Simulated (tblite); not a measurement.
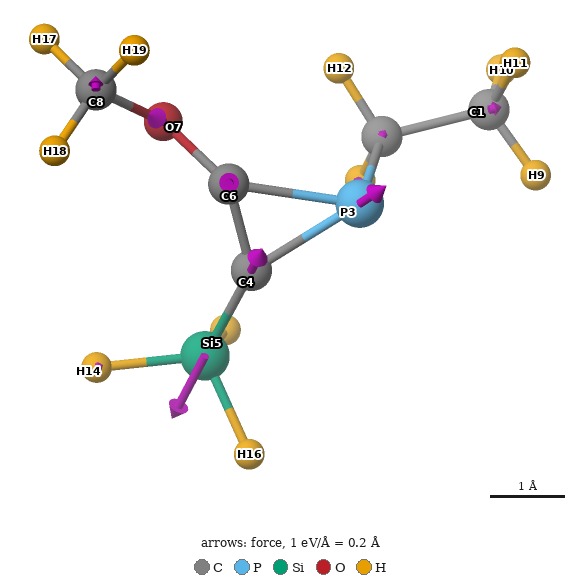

Starting geometry of C5H11OPSi with the computed forces as purple arrows. A ball-and-stick model, seen at a tilt.

Level of theory: GFN2-xTB geometry optimisation, gas phase in tblite 0.8.0. 

**Is this structure relaxed? If not, where do the atoms go?**

It isn't relaxed: the largest force vector, on the Si atom, is 6.01 eV/Å. The final displacements have little in common with the starting forces (cosine between the two patterns 0.05). After 190 geometry steps the energy has fallen by 150.8 kJ/mol. The largest move after the best rigid fit is that of an H atom, 1.73 Å. By element the largest moves are H 1.73 Å, O 0.95 Å, C 0.74 Å, Si 0.71 Å, P 0.60 Å. Near-neighbour distances that change, for instance: C–Si 1.717 → 1.860 Å, C–P 1.775 → 1.869 Å, C–O 1.359 → 1.321 Å, H–Si 1.494 → 1.463 Å. Among the angles between lasting bonds that change: C–C–O 122.9° → 145.1°, P–C–O 134.6° → 143.9°, C–O–C 108.5° → 115.8°. Among other motions, torsion angles change about C–P by about 75°. Cost: 1.6 s on 1 thread of Arm Neoverse V1, on a shared host.
